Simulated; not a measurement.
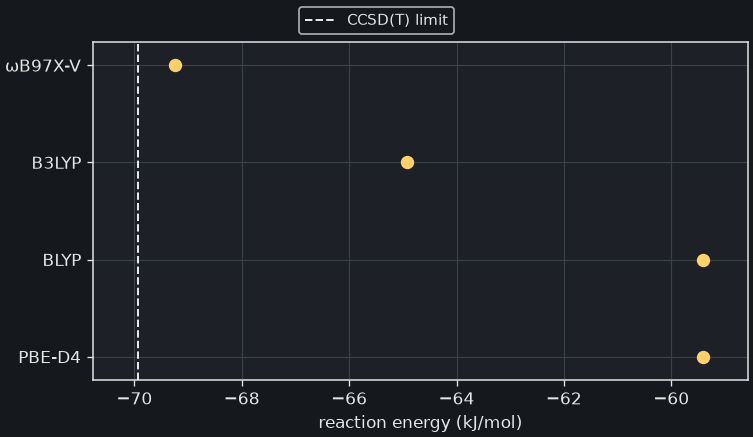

Electronic reaction energy of CH₇BSSi (CSB[SiH3]) → CH₇BSSi ([SiH3]CBS) (SMILES in brackets) at several levels (functionals in def2-TZVPP unless a basis is named), isolated molecules at PBE0-D4 triple-zeta geometries, minima by their frequencies, no zero-point or thermal terms. The line is frozen-core CCSD(T) at the basis limit (MP2 extrapolated from triple and quadruple zeta, plus CCSD(T) less MP2 in a smaller set). No dispersion term is added to B3LYP and BLYP.

**What range do the values span, the line included?**

From −69.9 kJ/mol (CCSD(T) limit) to −59.4 kJ/mol (PBE-D4).

**Give the values.**

```tsv
level	kJ/mol	less CCSD(T) limit
ωB97X-V	−69.2	0.7
B3LYP	−64.9	5.0
BLYP	−59.4	10.5
PBE-D4	−59.4	10.5
CCSD(T) limit	−69.9	0.0
```

Known limits of this run: one conformer of each flexible molecule.
